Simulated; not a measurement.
```cif
data_structure
_symmetry_space_group_name_H-M 'P 1'
_symmetry_Int_Tables_number 1
_cell_length_a 16.8686
_cell_length_b 3.5583
_cell_length_c 5.7699
_cell_angle_alpha 90.000
_cell_angle_beta 105.899
_cell_angle_gamma 90.000
_cell_volume 333.08
loop_
_atom_site_label
_atom_site_type_symbol
_atom_site_fract_x
_atom_site_fract_y
_atom_site_fract_z
_atom_site_occupancy
Nb1 Nb 0.25472 0.00000 0.26289 1
Nb2 Nb 0.75472 0.50000 0.26289 1
Nb3 Nb 0.24528 0.50000 0.73711 1
Nb4 Nb 0.74528 0.00000 0.73711 1
Ge1 Ge 0.00000 0.00000 0.00000 1
Ge2 Ge 0.50000 0.50000 0.00000 1
Sb1 Sb 0.12183 0.00000 0.48145 1
Sb2 Sb 0.62183 0.50000 0.48145 1
Sb3 Sb 0.37817 0.50000 0.51855 1
Sb4 Sb 0.87817 0.00000 0.51855 1
Sb5 Sb 0.36779 0.00000 0.99810 1
Sb6 Sb 0.86779 0.50000 0.99810 1
Sb7 Sb 0.13221 0.50000 0.00190 1
Sb8 Sb 0.63221 0.00000 0.00190 1
```

Space group C2/m; a cell that goes back to a database of computed crystals (as listed there, or changed since), not necessarily the ambient phase; started from the Ti2NiS4-12 prototype, which need not be the ambient phase.

The calculation used DFT, PBEsol, plane waves, PAW.

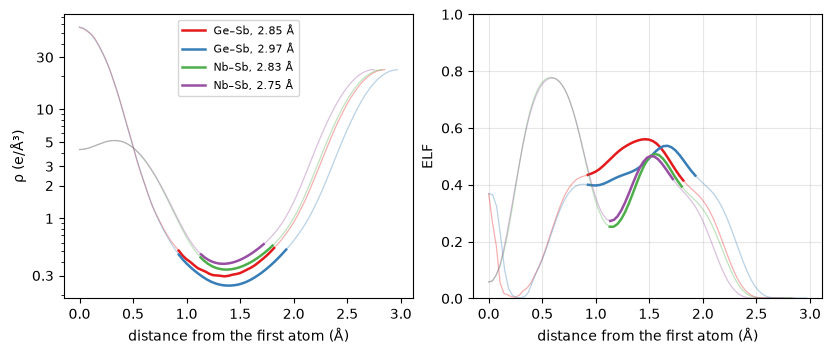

Nb2GeSb4. Valence charge density (pseudo) and electron localisation function along straight lines between neighbouring atoms. Thin, pale parts lie inside the atomic spheres.

Core electrons are frozen (PAW), and the valence fields are smoothed inside the atomic spheres.

**Compare the contacts.**

Ge–Sb (2.85 Å): the density is about 0.3 e/Å³ at the midpoint; the ELF reaches about 0.55 near the midpoint.
Ge–Sb (2.97 Å): ρ at the midpoint is about 0.25 e/Å³; the ELF is about 0.50 at the midpoint.
Nb–Sb (2.83 Å): ρ at the midpoint is about 0.34 e/Å³; the ELF is about 0.45 at the midpoint.
Nb–Sb (2.75 Å): ρ at the midpoint is about 0.39 e/Å³; the ELF is about 0.45 at the midpoint.

Timing: the PBEsol relaxation behind this (7 atoms in its input) needed 2.7 min of wall time on 4 threads of Arm Neoverse V2, with a peak memory of 0.89 GiB. Command: `dft run input.yaml --threads 4 --pin off --max-ram 4608MiB --backend cpu --events-out ev --progress --plain --runs-dir out`. The host was shared, so the time is rough. The program was a development build.
